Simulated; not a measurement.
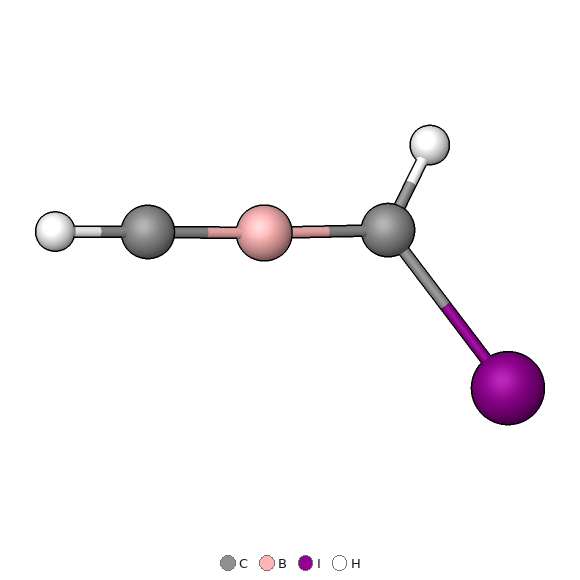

A ball-and-stick model of a molecule.

The geometry was computed by an optimisation with PBE0-D4/def2-TZVP. No frequency run is at hand to confirm it as a minimum.

> Which formula does it have?

C2H2BI, 6 atoms: 2 carbon, 2 hydrogen, 1 boron and 1 iodine.

> What is the point group of this geometry?

Cs.

The parts below concern this one geometry. Atoms keep their numbers from picture to picture.

### Geometry

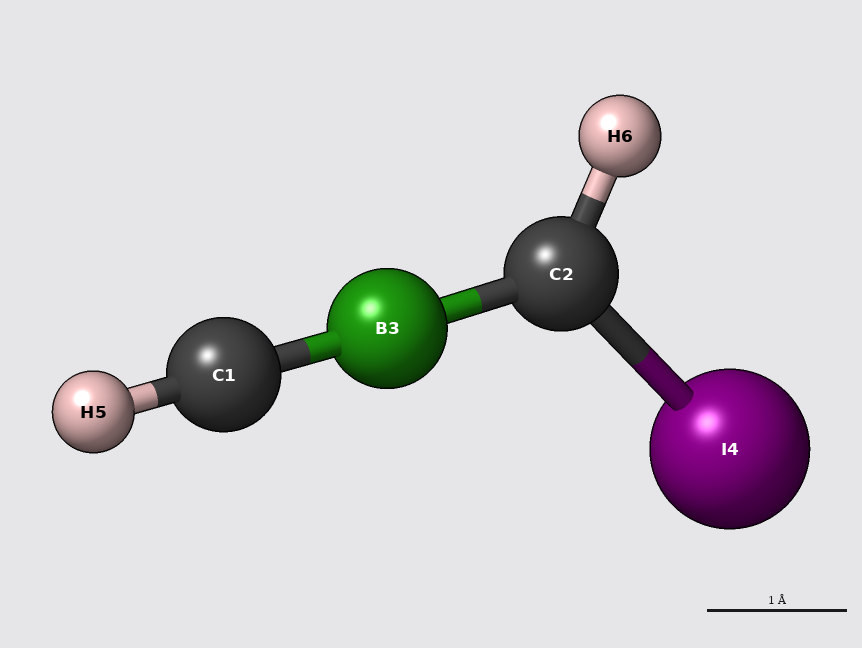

The atoms are numbered. No frequency run is at hand to confirm it as a minimum.

> Describe the coordination of atom 1.

C1 has 2 neighbours (B3 at 1.34, H5 at 1.07 Å); the arrangement is linear.

> How are the neighbours of atom 3 arranged?

B3 has 2 neighbours (C1 at 1.34, C2 at 1.43 Å); the arrangement is linear.

> What is the geometry at C2?

C2 has 3 neighbours (B3 at 1.43, I4 at 2.04, H6 at 1.08 Å); the arrangement is trigonal planar.

### Electronic properties

No frequency run is at hand to confirm it as a minimum. Level of theory: RKS PBE0-D4/def2-TZVPP, core potentials on I.

> Estimate the HOMO energy (Kohn–Sham orbital).

−6.69 eV.

> Give the LUMO energy (Kohn–Sham orbital) at this level.

−3.84 eV.

### Dipole moment

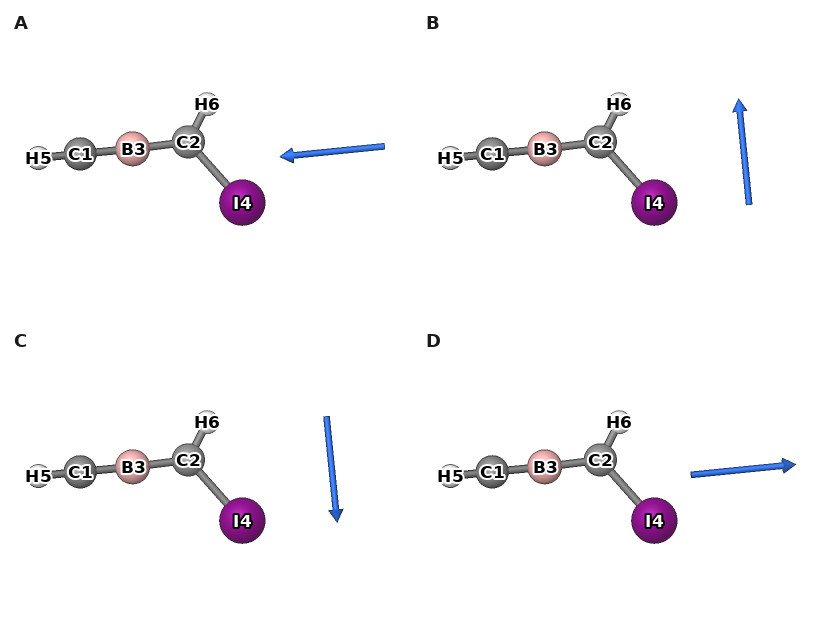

The same molecule four times, each with an arrow. No frequency run is at hand to confirm it as a minimum. Level of theory: RKS PBE0-D4/def2-TZVP, core potentials on I.

> Which arrow points along the dipole moment, from the negative to the positive end?

D. The dipole moment is 1.01 D; it points from the side of H5 to the side of I4 (the outermost atoms at the two ends).

### Charges

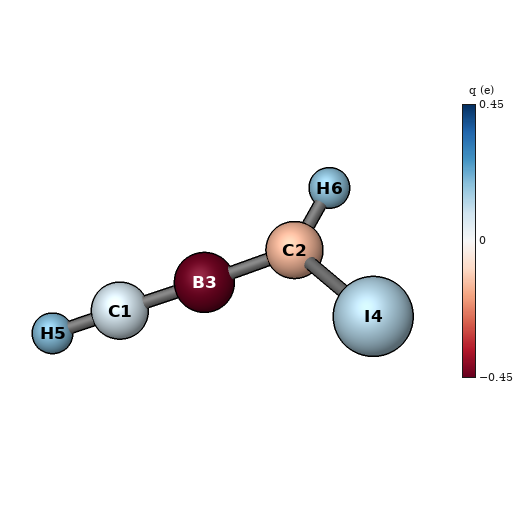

Atoms are coloured by their Mulliken charges. No frequency run is at hand to confirm it as a minimum. Method: RKS PBE0-D4/def2-TZVP, core potentials on I.

> Which atom carries the highest charge (most positive or least negative)?

H5 (0.20 e).

> And the lowest?

B3 (−0.44 e).

List the Mulliken charges.

```tsv
atom	value (e)
C1	0.07
C2	−0.14
B3	−0.44
I4	0.13
H5	0.20
H6	0.18
```

Mulliken values depend strongly on the basis set and can even reverse the polarity of a bond.

Wall time of the runs with 6 atoms in the input: PBE0-D4/def2-TZVPP, 2.9 s; PBE0-D4/def2-TZVP, 25 s. They ran on 2 threads of Arm Neoverse V1. Launch command: `dft run in.yaml --threads 2 --pin off --events-out ev --progress --plain --max-ram 4352MiB`. Each time covers all that its run computed. The hosts were shared with other jobs. The program was a development build.
